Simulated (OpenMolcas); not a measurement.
Run report: Re⁶⁺ complex, multiconfigurational calculation

- system: Re⁶⁺ with 6 ligands (CN; octahedron, 1.93 Å), with no charges around it.
- method: state-averaged SS-CASPT2, IPEA shift 0.25, imaginary shift 0.1 hartree, closed shells 5s 5p of the metal and the valence shells of the ligands correlated, active space 1 electron in the shell 5d, basis ANO-RCC-VTZP on the metal and ANO-RCC-VDZP on the ligands, DKH2 scalar Hamiltonian, spin-orbit coupling by RASSI with atomic mean-field integrals (OpenMolcas)

## The input
```
&GATEWAY
Coord
13

Re 0.0 0.0 0.0
C 1.930000 0.000000 0.000000
N 3.090000 0.000000 0.000000
C 0.000000 1.930000 0.000000
N 0.000000 3.090000 0.000000
C -1.930000 0.000000 0.000000
N -3.090000 0.000000 0.000000
C 0.000000 -1.930000 0.000000
N 0.000000 -3.090000 0.000000
C 0.000000 0.000000 1.930000
N 0.000000 0.000000 3.090000
C 0.000000 0.000000 -1.930000
N 0.000000 0.000000 -3.090000
Basis=Re.ANO-RCC-VTZP,C.ANO-RCC-VDZP,N.ANO-RCC-VDZP
Group=XYZ
NoMove
AngMom=0.0 0.0 0.0
AMFI
RICD
&SEWARD
&RASSCF
FileOrb=start.orb
Symmetry=1
Spin=2
nActEl=1 0 0
Inactive=36 40
Ras2=5 0
CIRoot=5 5 1
SDav=5
CIMx=300
Iter=150 100
PrWF=0.3
OrbListing=Nothing
MaxOrb=1
LevShft=1.0
>>> COPY $Project.JobIph JOB001
&RASSI
NrOfJobIphs=1 5
1 2 3 4 5
IphNames
JOB001
EJob
SpinOrbit
DIPRint=1.0
SOCoupling=1000.0
Subsets=2
Property=9
'ANGMOM' 1 'ANGMOM' 2 'ANGMOM' 3 'MLTPL  1' 1 'MLTPL  1' 2 'MLTPL  1' 3
'AMFI' 1 'AMFI' 2 'AMFI' 3
SOProperty=3
'ANGMOM' 1 'ANGMOM' 2 'ANGMOM' 3
>>> COPY JOB001 $Project.JobIph
&CASPT2
Multistate=5 1 2 3 4 5
NoMult
Frozen=20 22
IPEA=0.25
Imaginary=0.1
MaxIter=60
WThr=0.0 0.3 0.05
PrWF=0.5
NoMix
```

The file start.orb holds starting orbitals from an earlier step. A driver script formed the levels outside the program, from RASSI's spin-orbit matrix and the CASPT2 energies (for multi-state variants, the effective Hamiltonian), averaged over the components of each term or state. The log and the time are those of the CASPT2 step.

Hardware: 1 thread of Arm Neoverse V2, 24 GiB of memory available, shared host.

Run as:
```bash
OMP_NUM_THREADS=1 MOLCAS_MEM=2457 MOLCAS_PROJECT=a pymolcas a.inp > a.log  # once for each step of the input, in one work folder
```

## Output (extracts)
```
--- CASPT2 ---
Orbital specifications:
      -----------------------

      Symmetry species                           1   2
                                                ag  au
      Frozen orbitals                           20  22
      Inactive orbitals                         16  18
      Active orbitals                            5   0
      Secondary orbitals                        94  97
      Deleted orbitals                           0   0
      Number of basis functions                135 137
Type of calculation                        SS-CASPT2
      Fock operator                              state-specific
      IPEA shift                                 0.25
      Real shift                                 0.00
      Imaginary shift                            0.10
      The input orbitals will be transformed to quasi-canonical
Reference energy:      -17230.5470703404
      E2 (Non-variational):      -2.4049711393
      Shift correction:          -0.0055254310
      E2 (Variational):          -2.4104965703
      Total energy:          -17232.9575669107
      Residual norm:              0.0000001669
      Reference weight:           0.50490
      Contributions to the CASPT2 correlation energy
      Active & Virtual Only:          0.0000000065
      One Inactive Excited:          -0.1071838853
      Two Inactive Excited:          -2.2977872605
Reference energy:      -17230.5470703402
      E2 (Non-variational):      -2.4049704245
      Shift correction:          -0.0055254099
      E2 (Variational):          -2.4104958344
      Total energy:          -17232.9575661746
      Residual norm:              0.0000001669
      Reference weight:           0.50490
      Contributions to the CASPT2 correlation energy
      Active & Virtual Only:          0.0000000065
      One Inactive Excited:          -0.1071832614
      Two Inactive Excited:          -2.2977871696
::    CASPT2 Root  1     Total energy: -17232.95756691
::    CASPT2 Root  2     Total energy: -17232.95756617
::    CASPT2 Root  3     Total energy: -17232.95756418
::    CASPT2 Root  4     Total energy: -17232.62366897
::    CASPT2 Root  5     Total energy: -17232.62364956
```

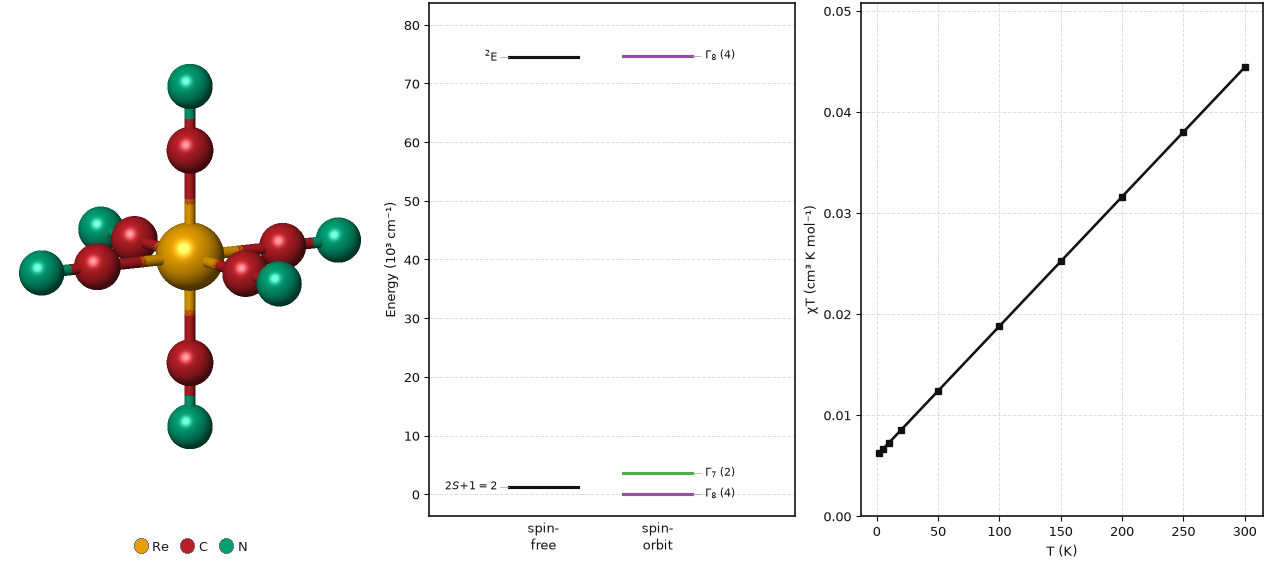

Figure 1. Re⁶⁺ (5d) with 6 ligands, CN⁻ (bound by C), at 1.93 Å (arrangement: octahedron, Oh), and its levels and susceptibility. Labels give the representation in O, Td, D4 or D3 as the site allows (double group for half-integer spin) where it could be assigned and, in brackets, the degeneracy; spin-free states, where drawn, share the zero of the spin-orbit levels. Powder susceptibility by Van Vleck's formula. The ground level is Γ₈, 4-fold degenerate, 100 % from states of spin multiplicity 2. The next level lies at 3,550 cm⁻¹ (Γ₇). χT is 0.00624 cm³ K mol⁻¹ at 2 K and 0.0444 at 300 K, an effective moment of 0.60 μB.

## Summary

- outcome: converged
- energy of the lowest spin-free term: −17232.95757 hartree
- energy of the lowest spin-orbit level: −17232.96335 hartree
- CASPT2 correlation energy: −2.4105 hartree
- largest spread among components of a term: 4.3 cm⁻¹
- lowest reference weight: 0.496
- wall time: 99 s
- peak memory: 0.65 GiB

## Remarks

Caveats: covalent bonds, ligand orbitals missing from the active space; distances are set from ionic radii, not optimised.
